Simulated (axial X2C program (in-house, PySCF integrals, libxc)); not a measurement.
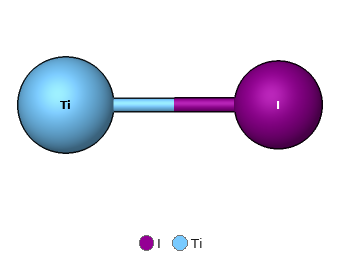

Fig. 1: The molecule at the reference distance of 2.770 Å.

Run report: ITi⁻, relativistic diatomic calculation

System: ITi⁻, single determinant with M_S = 1 and |Λ| = 3.
Method: TPSSh, spin-free X2C-1e, I dyall-acv3z, Ti dyall-acv3z (cores contracted) (axial X2C program (in-house, PySCF integrals, libxc)).

## Input
```
{"zs": [53, 22], "q": -1, "bas": ["dyall-acv3z", "dyall-acv3z"], "levels": ["PBE0", "HF", "TPSSh"], "cc": true, "r0": 2.69, "thr": -1.0, "nmax": 90, "npts": 10, "nst": 2, "ntry": 6}
```

The line is the task of a batch: nuclear charges, charge, bases, the levels to run, a first guess of the distance and further settings. This report covers TPSSh without spin-orbit coupling. The log is that of the reference distance 2.77 Å.

Hardware: 1 thread of Arm Neoverse V1, 24 GiB of memory available, shared host.

The run was one of a batch that the task file lists, launched with:
```bash
python <driver script> task.json out
```

## Log
```
spin-free X2C-1e  TPSSh
basis functions 265  fitting functions 1384  grid points 5806
iter        total energy     max residual
   1      -7969.275061773     1.48e-01
   2      -7969.276768478     3.41e-03
   3      -7969.276761745     2.29e-03
   4      -7969.276927687     1.11e-03
   5      -7969.276947601     7.58e-04
   6      -7969.276961719     3.56e-04
   7      -7969.276967193     1.74e-04
   8      -7969.276969882     5.74e-05
   9      -7969.276970402     1.57e-05
  10      -7969.276970436     8.48e-06
  11      -7969.276970441     2.06e-06
  12      -7969.276970442     8.73e-07
converged
one-electron -11382.45162991  Coulomb 3415.95344130  exact exchange -22.18345071  xc functional -203.34646034  nuclear repulsion 222.75112922
```

## The points of the curve

```csv
R (Å),E (hartree),"dipole (D; origin at the first atom, positive when the second is positive)",highest filled (eV),lowest empty (eV)
2.604,−7969.274827,−10.89,0.51,1.60
2.687,−7969.276658,−10.76,0.46,1.53
2.770,−7969.276970,−10.60,0.40,1.45
2.867,−7969.275979,−10.38,0.33,1.36
2.964,−7969.274011,−10.14,0.26,1.26
```

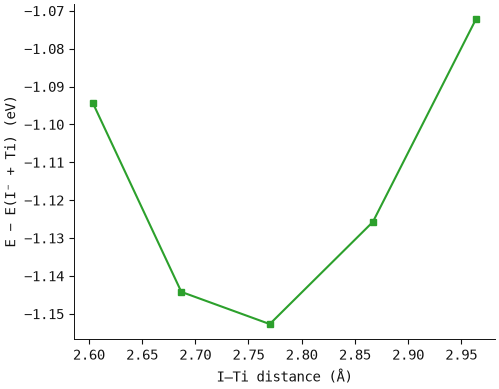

Fig. 2: Energy at 5 bond lengths, for one set of occupations held fixed; the line joins the points. A polynomial of degree 3 through 5 points gives rₑ = 2.748 Å, ωₑ = 190.9 cm⁻¹ and Bₑ = 0.06414 cm⁻¹. The minimum lies 1.15 eV below I⁻ + Ti, each computed as one determinant at the same level.

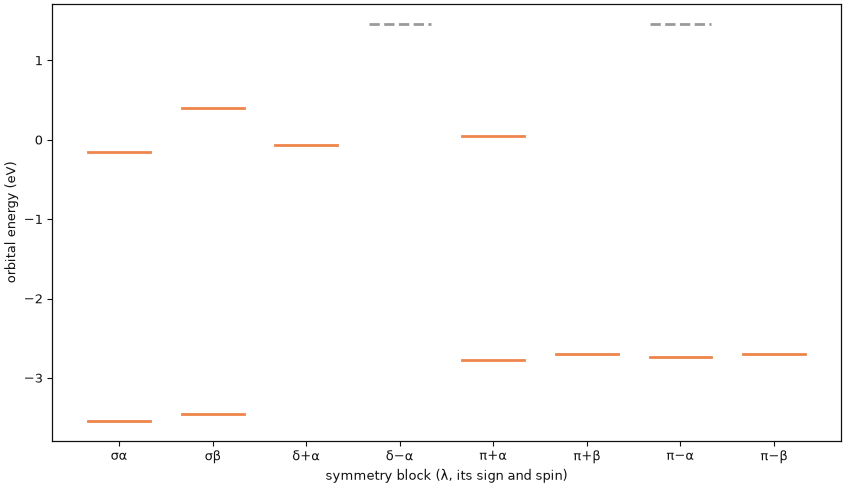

Fig. 3: Orbital energies near the frontier at 2.77 Å, filled (solid) and empty (dashed); a label such as π−α means λ = −1 and α spin. The highest filled orbital (σβ; 64 % Ti s, 24 % Ti p) lies at 0.40 eV, the lowest empty one (π−α; 88 % Ti d, 5 % Ti p) at 1.45 eV. A filled level above zero is held only by the finite basis .

## Key numbers

```tsv
quantity	value
outcome	converged; a filled level lies above zero
bond length rₑ	2.748 Å
ωₑ	190.9 cm⁻¹
energy at the minimum	−7969.27701 hartree
depth below the fragments	1.15 eV
largest ⟨S²⟩ along the curve	2.30
wall time	12 s
```

## Remarks

The highest filled level (TPSSh, up to 0.51 eV) lies above zero. That is common for anions, where the functional's self-interaction leaves the outer electrons unbound; only the finite basis holds them, so such levels depend on it. ⟨S²⟩ reaches 2.30 where a pure state of this multiplicity has 2.00, so the determinant is spin-contaminated. Caveats: 5 of the 10 points asked for were kept.
